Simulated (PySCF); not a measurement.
Input file:

```
{"job": {"kind": "nmr", "xc": "PBE0", "basis": "pcSseg-2"}, "charge": 0, "multiplicity": 1}
C      2.091831    -0.441573    -0.214128
C      1.026151    -0.838964     0.474105
P     -0.385888     0.169882     0.977533
C     -0.267380     1.586962    -0.179906
C     -1.740279    -0.792968     0.183768
H      2.927216    -1.108046    -0.401348
H      2.178460     0.563148    -0.613493
H      1.003080    -1.856946     0.861941
H      0.557113     2.239386     0.113129
H     -1.188588     2.168708    -0.108655
H     -0.124128     1.267553    -1.215768
H     -1.561777    -0.960754    -0.880881
H     -1.840356    -1.757363     0.685567
H     -2.680916    -0.253302     0.311643
```

Launched as:

```sh
OMP_NUM_THREADS=2 python probes_run.py task.json out
```

Geometry: PBE0-D3(BJ)/def2-TZVP.

Method: PBE0/pcSseg-2, SCF density, gas phase, non-relativistic (PySCF 2.14.0).

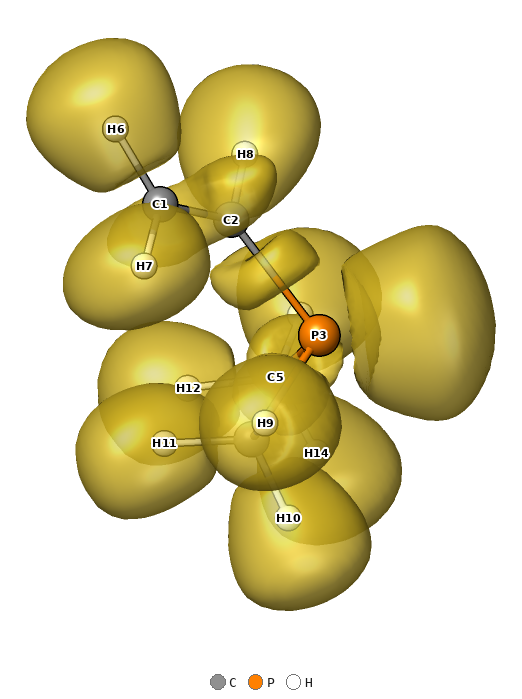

C4H9P (SMILES C=CP(C)C). Isosurface of the ELF at 0.75 (yellow), seen at an oblique angle. Only the valence region is drawn (cores and ρ < 0.01 e/Å³ removed).

> What do the ELF domains correspond to?

The surface consists of one region between bonded C–C atoms (shared pairs), three regions between bonded C–P atoms (shared pairs), nine regions around hydrogen nuclei and one lobe on P, pointing away from the bonds (lone pairs).

Values along some short contacts:
C–C (1.33 Å): the ELF peaks at about 0.90 between the atoms (a multiple bond). C–P (1.81 Å): the ELF peaks at about 0.95 between the atoms, as expected for localised, covalent bonding.

Time and hardware: the PBE0/pcSseg-2 NMR shielding run behind this (14 atoms in its input) needed 28 s of wall time on 2 threads of Intel Xeon Platinum 8581C, with a peak memory of 2.3 GiB. The host was shared, so the time is rough.
